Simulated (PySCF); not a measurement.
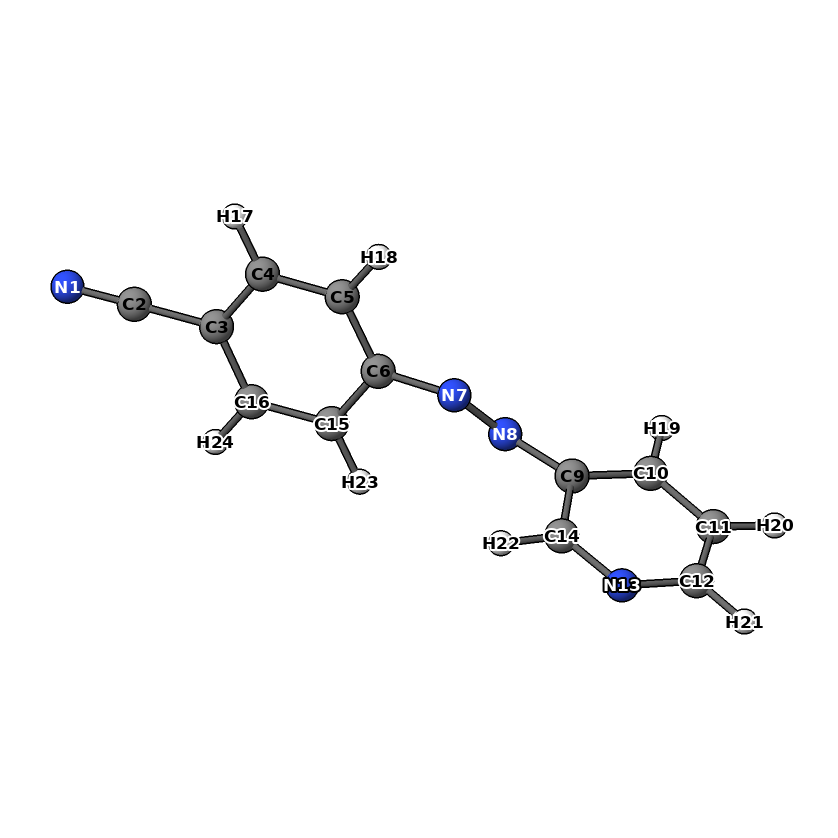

The questions are on isotropic NMR shieldings of the C atoms. The computed structure is the end point of a GFN2-xTB optimisation. No frequency run is at hand to confirm it as a minimum. Method: GIAO B97-D/pcSseg-1 NMR shielding, non-relativistic, gas phase (PySCF 2.14.0).

List the isotropic NMR shieldings of the C atoms.

```tsv
atom	σ (ppm)
C2	62.3
C3	69.6
C4	48.9
C5	51.1
C6	30.7
C9	33.7
C10	50.7
C11	59.9
C12	31.8
C14	60.1
C15	71.6
C16	47.0
```

Time and hardware: the B97-D/pcSseg-1 NMR shielding run behind this (24 atoms in its input) took 33 s of wall time on one thread of Arm Neoverse N1, with a peak memory of 0.54 GiB. The host was shared with other jobs.
